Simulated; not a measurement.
# A ladder of settings on liquid (K,Li)2CO3 at 1000 K (114 atoms), part 3 of 3

One fixed geometry of liquid (K,Li)2CO3 at 1000 K (114 atoms) is solved on a ladder of settings. A setting counts as converged where the r.m.s. difference of forces stays under 1 % of the r.m.s. force.

Kohn-Sham DFT, PBE, PAW (set soft_2), plane waves.

The cell: 19 C, 57 O, 14 K and 24 Li. The network of bonds at the start is that of the classical potential that made the cell. Only the Γ point is sampled, in a cell whose shortest periodic width is 12 Å.

So far. Step 5 (Accuracy high): Forces differ from the reference by 0.018 meV/Å r.m.s., 7.0e-4 % of their size, well within a tolerance of 1 %. Step 6 (Cutoff 300 eV): Forces differ from the reference by 109 meV/Å r.m.s., 4.4 % of their size, over a tolerance of 1 %; the energy by +256 meV/atom, the pressure by +0.56 GPa and the gap by -0.0074 eV. The setting is coarser than the default on purpose.

## (7) Cost against change

Differences are against the plane-wave reference (Kohn-Sham DFT, PBE, PAW (set soft_2), plane waves), whose r.m.s. force component is 2.49 eV/Å. Energies are set beside the reference only for runs with its functional, potentials and electron count. The program adds a Pulay correction for the finite basis to its stress, so pressure follows the cutoff otherwise than in a code without one. Times are for 4 threads of Intel Xeon 6975P-C (Granite Rapids), shared host. The reference's time includes ELF and grids, which some other runs skip.

| run | Δ force, r.m.s. (meV/Å) | share of r.m.s. force (%) | Δ energy (meV/atom) | Δ pressure (GPa) | Δ gap (eV) | cycles | time | host memory (GiB) |
| --- | --- | --- | --- | --- | --- | --- | --- | --- |
| reference | - | - | - | - | - | 10 | 13 s | 2.2 |
| functional HSE06 | 425 | 17.1 | - | -3.07 | 1.67 | 18 | 3.4 min | 5.5 |
| functional r2SCAN (500 eV) | 231 | 9.28 | - | -2.54 | 0.421 | 11 | 32 s | 4.7 |
| accuracy high | 0.018 | 7.0e-4 | 0 | 0 | -1.0e-4 | 13 | 14 s | 2.4 |
| cutoff 300 eV | 109 | 4.38 | 256 | 0.558 | -0.0074 | 10 | 8.4 s | 1.6 |

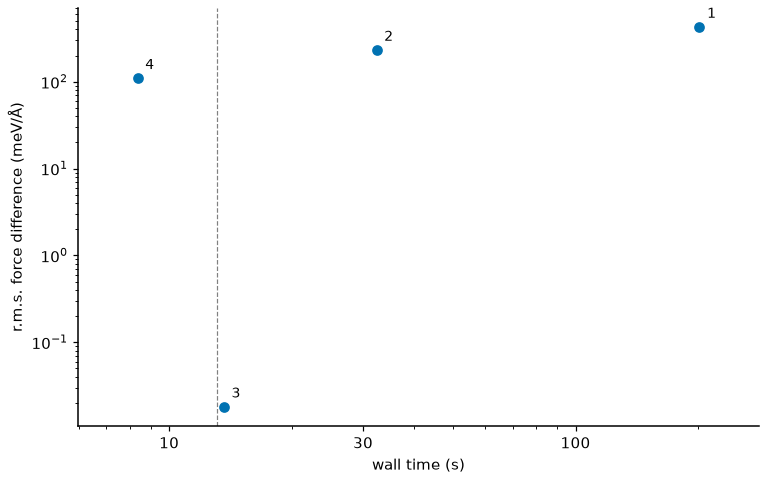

Force difference from the reference against wall time; the dashed line marks the reference's time. Points: 1 functional HSE06; 2 functional r2SCAN (500 eV); 3 accuracy high; 4 cutoff 300 eV.

## (8) The reference in detail

With the settings judged, the reference run is read for its physics.

Length of the force by element:

| element | coordination | atoms | mean length of the force (eV/Å) | spread | least | most |
| --- | --- | --- | --- | --- | --- | --- |
| C | all | 19 | 4.95 | 2.10 | 1.36 | 9.97 |
| K | all | 14 | 0.551 | 0.236 | 0.288 | 0.907 |
| Li | all | 24 | 0.655 | 0.351 | 0.187 | 1.88 |
| O | all | 57 | 4.43 | 2.75 | 0.502 | 12.9 |

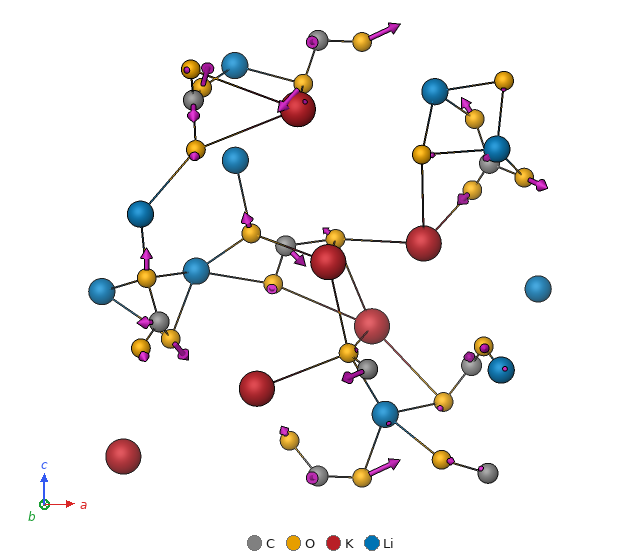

Forces as arrows; the longest in the cell is 12.9 eV/Å. Drawn is a slice 4 Å thick, seen along the normal of the ac plane. Bonds to atoms that aren't drawn are left out.

Intrinsic-atomic-orbital charges by element:

| element | coordination | atoms | mean charge (e) | spread | least | most |
| --- | --- | --- | --- | --- | --- | --- |
| C | all | 19 | 0.608 | 0.0195 | 0.579 | 0.647 |
| K | all | 14 | 0.857 | 0.011 | 0.838 | 0.880 |
| Li | all | 24 | 0.766 | 0.0154 | 0.746 | 0.814 |
| O | all | 57 | -0.735 | 0.0457 | -0.825 | -0.636 |

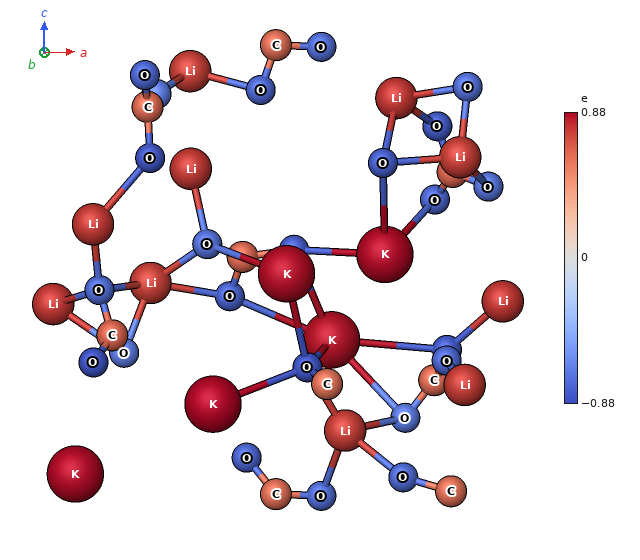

Atoms coloured by intrinsic-atomic-orbital charge. Drawn is a slice 4 Å thick, seen along the normal of the ac plane. Bonds to atoms that aren't drawn are left out.

Density of states as counts of states in windows of 1 eV (from the Fermi level), total and the larger projections:

| from (eV) | to (eV) | total | O p | C p | O s | K p |
| --- | --- | --- | --- | --- | --- | --- |
| -14 | -13 | 58.2 | 0.6 | 0.1 | 0.1 | 57.2 |
| -13 | -12 | 6.0 | 0.1 | 0.0 | 0.0 | 5.9 |
| -12 | -11 | 0.0 | 0.0 | 0.0 | 0.0 | 0.0 |
| -11 | -10 | 2.0 | 1.1 | 0.0 | 0.5 | 0.0 |
| -10 | -9 | 10.2 | 5.8 | 0.2 | 2.6 | 0.0 |
| -9 | -8 | 36.0 | 21.3 | 4.0 | 7.1 | 0.2 |
| -8 | -7 | 54.9 | 34.1 | 11.5 | 6.9 | 0.3 |
| -7 | -6 | 48.2 | 31.0 | 9.7 | 5.9 | 0.2 |
| -6 | -5 | 2.6 | 2.2 | 0.1 | 0.1 | 0.0 |
| -5 | -4 | 18.4 | 17.3 | 0.1 | 0.1 | 0.0 |
| -4 | -3 | 55.7 | 53.1 | 0.2 | 0.2 | 0.1 |
| -3 | -2 | 72.0 | 69.4 | 0.2 | 0.2 | 0.1 |
| -2 | -1 | 26.6 | 25.9 | 0.0 | 0.0 | 0.0 |
| -1 | 0 | 14.6 | 14.3 | 0.0 | 0.0 | 0.0 |
| 0 | 1 | 0.8 | 0.8 | 0.0 | 0.0 | 0.0 |
| 1 | 2 | 2.0 | 0.5 | 0.4 | 0.2 | 0.0 |
| 2 | 3 | 7.6 | 1.6 | 1.7 | 0.4 | 0.0 |
| 3 | 4 | 25.9 | 5.8 | 6.1 | 0.9 | 0.1 |
| 4 | 5 | 29.8 | 4.6 | 4.6 | 0.9 | 0.0 |

The curve was stored every 0.10 eV, coarse against its broadening of 0.08 eV, so these counts are rough.

With fixed occupations the program's Fermi level is the highest filled level; weight inside the gap is the broadening of levels at its edges.

Between -26 and -14 eV lie 134 more states.

The stored curve holds about 540 of the 616 electrons; the rest, give or take the few that broadening carries across the Fermi level, lie in deeper levels below its range.

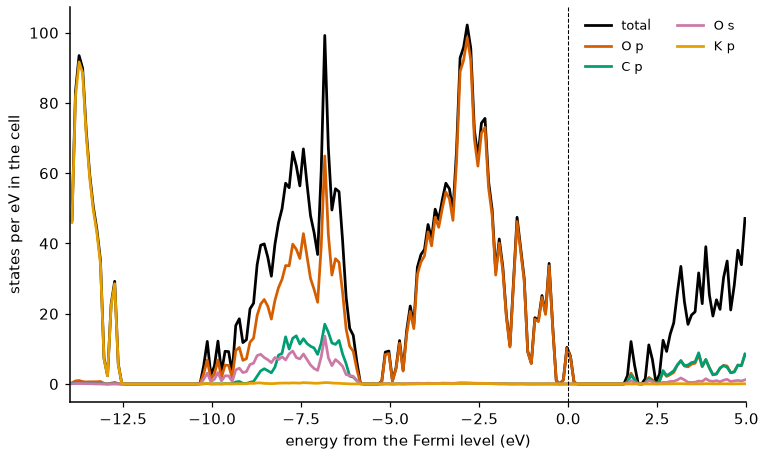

Total and projected density of states, with the broadening of the input.

The levels nearest the highest filled one (over half full), pooled over k-points and spins:

| level less the highest filled one (eV) | occupation |
| --- | --- |
| -0.730 | 2 |
| -0.706 | 2 |
| -0.542 | 2 |
| -0.539 | 2 |
| -0.486 | 2 |
| 0 | 2 |
| 1.78 | 0 |
| 2.29 | 0 |
| 2.67 | 0 |
| 2.85 | 0 |
| 2.99 | 0 |
| 3.07 | 0 |

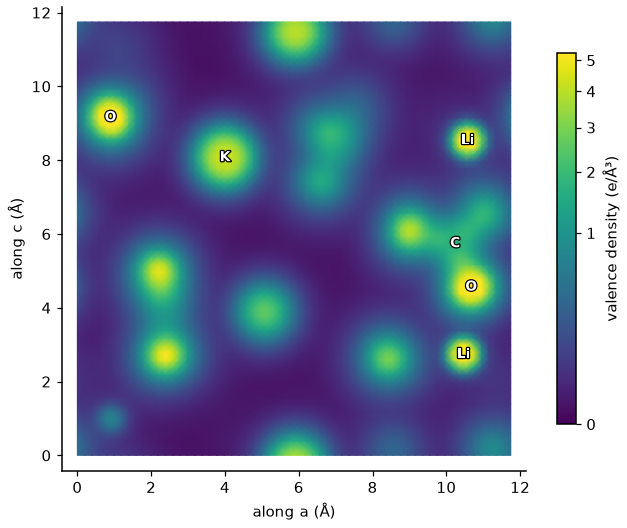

Valence density in the ac plane at fractional y = 0.360, with atoms of O and C and K and Li within 0.2 Å of it. It is the smooth field of the valence electrons, not physical close to the nuclei. The map starts off the cell's origin, so that atoms lie inside it. The colour scale is stretched toward low values.

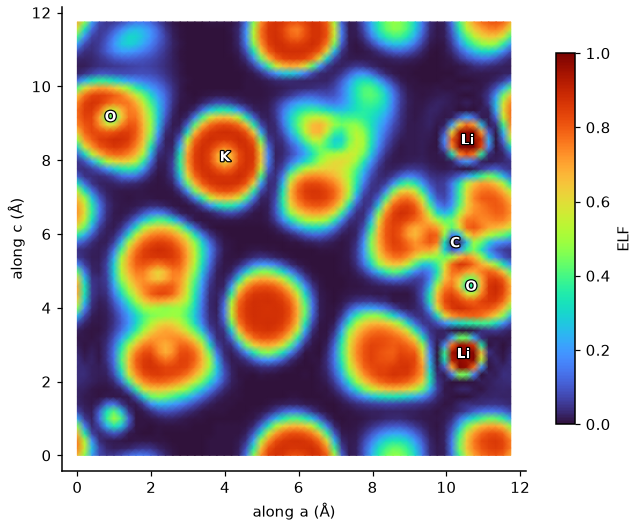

ELF in the ac plane at fractional y = 0.360, with atoms of O and C and K and Li within 0.2 Å of it. It is the smooth field of the valence electrons, not physical close to the nuclei. The map starts off the cell's origin, so that atoms lie inside it.

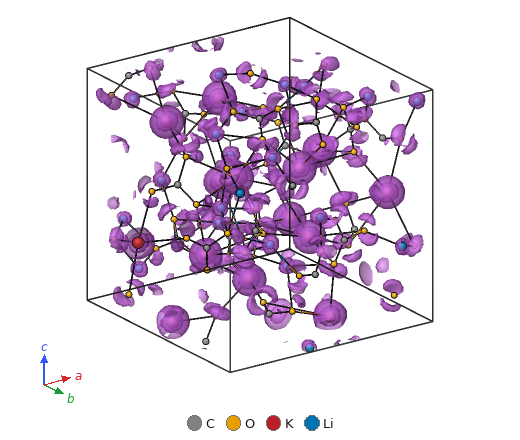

Surface of ELF = 0.85. Bonds to atoms that aren't drawn are left out.

Mean intrinsic-atomic-orbital charges: C +0.61, K +0.86, Li +0.77, O -0.74 e.

## (9) Structure statistics

Bonds and neighbours are counted at the geometry of the runs.

Density 1.9 g/cm³, 14.21 Å³ an atom.

g(r), total and by pair (bins of 0.2 Å):

| r (Å) | total | O-O | O-Li | O-C | O-K | Li-Li | Li-C |
| --- | --- | --- | --- | --- | --- | --- | --- |
| 1.10 | 0.43 | 0.00 | 0.00 | 2.58 | 0.00 | 0.00 | 0.00 |
| 1.30 | 3.04 | 0.00 | 0.00 | 18.29 | 0.00 | 0.00 | 0.00 |
| 1.50 | 0.05 | 0.00 | 0.00 | 0.29 | 0.00 | 0.00 | 0.00 |
| 1.70 | 0.03 | 0.00 | 0.15 | 0.00 | 0.00 | 0.00 | 0.00 |
| 1.90 | 0.65 | 0.11 | 2.98 | 0.00 | 0.00 | 0.00 | 0.00 |
| 2.10 | 1.78 | 2.75 | 5.08 | 0.00 | 0.00 | 0.00 | 0.31 |
| 2.30 | 1.04 | 1.86 | 1.95 | 0.00 | 0.00 | 0.00 | 2.34 |
| 2.50 | 0.62 | 0.07 | 1.14 | 0.00 | 0.66 | 1.44 | 3.20 |
| 2.70 | 0.83 | 0.06 | 0.91 | 0.00 | 2.50 | 1.88 | 3.16 |
| 2.90 | 0.93 | 0.94 | 0.28 | 0.07 | 2.70 | 1.06 | 2.53 |
| 3.10 | 0.91 | 0.94 | 0.49 | 0.25 | 1.10 | 1.91 | 1.77 |
| 3.30 | 0.93 | 1.45 | 0.44 | 0.38 | 1.27 | 1.47 | 1.18 |
| 3.50 | 1.00 | 0.97 | 1.11 | 0.74 | 0.99 | 1.46 | 0.46 |
| 3.70 | 1.15 | 0.86 | 1.17 | 1.65 | 1.25 | 0.67 | 0.62 |
| 3.90 | 1.17 | 0.89 | 1.35 | 1.60 | 0.80 | 0.44 | 0.47 |
| 4.10 | 1.00 | 0.78 | 1.06 | 1.63 | 0.81 | 0.93 | 0.17 |
| 4.30 | 0.94 | 0.77 | 0.53 | 1.25 | 1.04 | 0.83 | 0.37 |
| 4.50 | 0.96 | 1.14 | 0.89 | 0.91 | 1.11 | 1.21 | 0.42 |
| 4.70 | 1.04 | 1.36 | 0.83 | 1.10 | 1.02 | 1.02 | 0.45 |
| 4.90 | 0.95 | 0.97 | 0.94 | 0.82 | 1.08 | 0.93 | 1.12 |
| 5.10 | 0.99 | 1.16 | 0.84 | 0.96 | 0.65 | 0.86 | 1.58 |
| 5.30 | 0.93 | 1.04 | 0.80 | 1.06 | 0.81 | 0.80 | 1.00 |
| 5.50 | 0.99 | 1.05 | 0.76 | 1.32 | 0.99 | 1.41 | 0.75 |
| 5.70 | 1.04 | 1.06 | 1.00 | 1.27 | 0.94 | 1.17 | 1.00 |

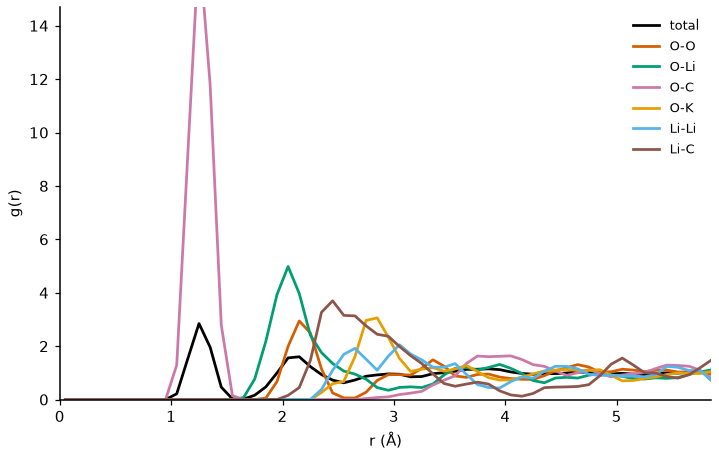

Pair distribution functions, lightly smoothed, with peaks cut at 14.

Bonds by pair of elements; cutoffs follow the first minimum of g(r), held within bounds set by covalent radii, and pairs that aren't listed don't count as bonded:

| pair A-B | cutoff (Å) | bonds | mean length (Å) | spread (Å) | shortest (Å) | B about A | A about B |
| --- | --- | --- | --- | --- | --- | --- | --- |
| O-Li | 2.58 | 108 | 2.15 | 0.196 | 1.79 | 1.90 | 4.5 |
| O-C | 1.73 | 57 | 1.27 | 0.054 | 1.15 | 1 | 3 |
| O-K | 3.18 | 68 | 2.85 | 0.167 | 2.46 | 1.19 | 4.86 |

The cutoffs for O-Li and O-K fall short of the minimum of g(r), so counts run low and odd coordinations can be artefacts.

How many atoms have how many bonded neighbours:

| element | mean | 2 | 3 | 4 | 5 | 6 | 7 |
| --- | --- | --- | --- | --- | --- | --- | --- |
| C | 3 | 0 | 19 | 0 | 0 | 0 | 0 |
| K | 4.86 | 0 | 2 | 4 | 3 | 4 | 1 |
| Li | 4.5 | 0 | 2 | 9 | 12 | 1 | 0 |
| O | 4.09 | 1 | 11 | 27 | 18 | 0 | 0 |

Bond angles, per cent of each kind in bins of 5°:

| angle (°) | O-Li-O | O-K-O | C-O-Li | K-O-Li | Li-O-Li |
| --- | --- | --- | --- | --- | --- |
| 40–45 | 0.0 | 4.3 | 0.0 | 0.0 | 0.0 |
| 45–50 | 0.5 | 5.7 | 0.0 | 0.0 | 0.0 |
| 50–55 | 2.1 | 0.7 | 0.0 | 0.0 | 0.0 |
| 55–60 | 7.2 | 0.7 | 0.0 | 0.0 | 0.0 |
| 60–65 | 2.6 | 0.7 | 0.0 | 0.0 | 0.0 |
| 65–70 | 1.5 | 5.7 | 1.8 | 2.1 | 1.4 |
| 70–75 | 0.5 | 5.0 | 3.7 | 4.3 | 15.3 |
| 75–80 | 1.0 | 6.4 | 1.8 | 4.3 | 6.9 |
| 80–85 | 8.2 | 7.1 | 11.1 | 6.5 | 9.7 |
| 85–90 | 7.7 | 7.8 | 12.0 | 11.8 | 11.1 |
| 90–95 | 6.2 | 4.3 | 8.3 | 14.0 | 5.6 |
| 95–100 | 7.7 | 3.5 | 12.0 | 5.4 | 5.6 |
| 100–105 | 6.7 | 7.8 | 6.5 | 6.5 | 4.2 |
| 105–110 | 8.2 | 7.8 | 5.6 | 6.5 | 4.2 |
| 110–115 | 7.2 | 2.8 | 5.6 | 10.8 | 4.2 |
| 115–120 | 4.6 | 3.5 | 6.5 | 2.1 | 5.6 |
| 120–125 | 4.6 | 2.1 | 0.9 | 3.2 | 2.8 |
| 125–130 | 2.6 | 0.0 | 6.5 | 2.1 | 1.4 |
| 130–135 | 6.2 | 2.8 | 1.8 | 4.3 | 2.8 |
| 135–140 | 1.5 | 2.8 | 2.8 | 4.3 | 1.4 |
| 140–145 | 3.1 | 5.0 | 0.9 | 1.1 | 1.4 |
| 145–150 | 2.6 | 3.5 | 2.8 | 1.1 | 2.8 |
| 150–155 | 2.6 | 4.3 | 3.7 | 1.1 | 1.4 |
| 155–160 | 1.0 | 0.0 | 0.9 | 0.0 | 8.3 |
| 160–165 | 1.5 | 2.8 | 0.0 | 2.1 | 2.8 |
| 165–170 | 2.1 | 0.0 | 2.8 | 5.4 | 0.0 |
| 170–175 | 0.5 | 2.8 | 1.8 | 1.1 | 1.4 |

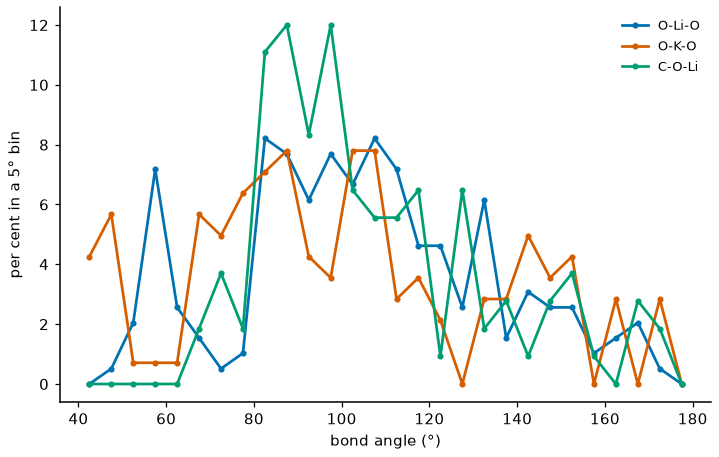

Distributions of the most common bond angles.

Bond angles (no mean is given where the spread exceeds 20°):

| angle | count | mean (°) | spread (°) |
| --- | --- | --- | --- |
| O-Li-O | 195 | - | - |
| O-K-O | 141 | - | - |
| C-O-Li | 108 | - | - |
| K-O-Li | 93 | - | - |
| Li-O-Li | 72 | - | - |

Bond length by coordination (bonds to H left out):

| element | coordination | atoms | mean bond length (Å) |
| --- | --- | --- | --- |
| K | 3 | 2 | 2.69 |
| K | 4 | 4 | 2.93 |
| K | 5 | 3 | 2.72 |
| K | 6 | 4 | 2.90 |
| K | 7 | 1 | 2.87 |
| Li | 3 | 2 | 2.02 |
| Li | 4 | 9 | 2.15 |
| Li | 5 | 12 | 2.16 |
| Li | 6 | 1 | 2.15 |
| O | 2 | 1 | 1.78 |
| O | 3 | 11 | 1.90 |
| O | 4 | 27 | 2.11 |
| O | 5 | 18 | 2.26 |

For some of the pairs, g(r) has its first main peak near 2.2 Å (O-O), 2.0 Å (O-Li), 1.3 Å (O-C), 2.8 Å (O-K) and 2.4 Å (Li-C).

The surroundings of O66, which bears the longest force, nearest first, numbered as they follow in the input and with coordinates relative to it.

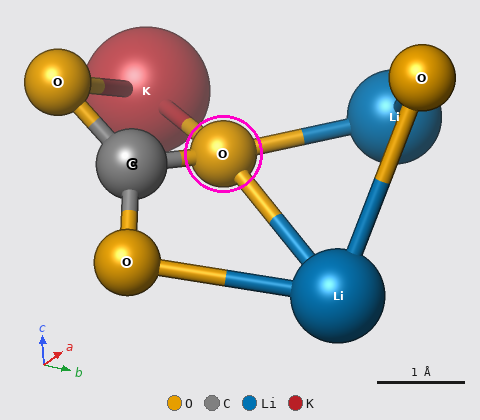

The atoms of the table, within 2.9 Å (arrows a, b, c point along x, y, z); some may hide others; the central atom is ringed.

| atom | x | y | z | distance (Å) | bonds | intrinsic-atomic-orbital charge (e) | Fx | Fy | Fz (eV/Å) |
| --- | --- | --- | --- | --- | --- | --- | --- | --- | --- |
| O66 | 0.00 | 0.00 | 0.00 | 0.00 | 4 | -0.66 | 2.43 | 11.81 | 4.50 |
| C65 | -0.31 | -1.08 | -0.24 | 1.15 | 3 | 0.61 | -0.37 | -5.88 | -4.07 |
| O68 | -0.25 | -1.25 | -1.56 | 2.02 | 5 | -0.81 | -0.57 | -3.09 | -1.46 |
| Li107 | 1.00 | 1.74 | 0.44 | 2.06 | 4 | 0.75 | 0.52 | 0.15 | 0.23 |
| O67 | -0.44 | -1.97 | 0.67 | 2.13 | 4 | -0.75 | -0.68 | -1.37 | 0.00 |
| Li105 | 0.96 | 0.85 | -2.04 | 2.40 | 4 | 0.77 | 0.01 | -0.12 | 0.15 |
| K90 | -2.09 | 0.40 | 1.78 | 2.78 | 6 | 0.86 | 0.23 | 0.19 | 0.08 |
| O75 | 2.79 | 0.93 | 0.01 | 2.94 | 3 | -0.74 | -5.82 | -2.94 | -5.95 |

The column of bonds counts only the pairs O-Li within 2.58 Å, O-C within 1.73 Å, O-K within 3.18 Å; other neighbours, such as metal atoms beside each other in a compound, aren't counted, and periodic images can show an atom twice.

## (10) Outcome

| Item | Value |
| --- | --- |
| free energy per atom | -557.8384 eV/atom |
| pressure | 6.356 GPa |
| r.m.s. force component | 2.487 eV/Å |
| gap (highest filled to lowest empty level) | 1.778 eV |
| wall time of the 5 DFT runs | 4.5 min |

Tightening the reference moves its forces by 7.0e-4 % with the preset high at the same cutoff, within the tolerance. No finished run tests a higher cutoff or a denser k-mesh on its own, so convergence there is open. Of the other numerical variants, cutoff 300 eV (4.4 %) lies over 1 %. Among the changes of functional, dispersion, potentials or spin set against this reference, functional HSE06 moves the forces most, by 425 meV/Å r.m.s. (17 %). The gap changes by +1.67 eV with HSE06.

Filled and empty levels are parted by 1.78 eV (at Γ alone); a semilocal functional tends to put such gaps too low. In a disordered cell it changes from sample to sample and from frame to frame.

Caveats: The force components of 2.5 eV/Å r.m.s. reflect the temperature of the frame as well as the gap between the generating potential and DFT. The stress is far from hydrostatic: its diagonal is 4.5, 6.8, 7.8 GPa, compression counted positive. The pressure of 6.4 GPa is that of one thermal frame, in which the classical model's bond lengths enter as well as the volume, without the kinetic term.

[Hosts, paths, dates, database ids (printed as entryN), source tags and the programs' standing remarks are cut or masked in the printed files.]
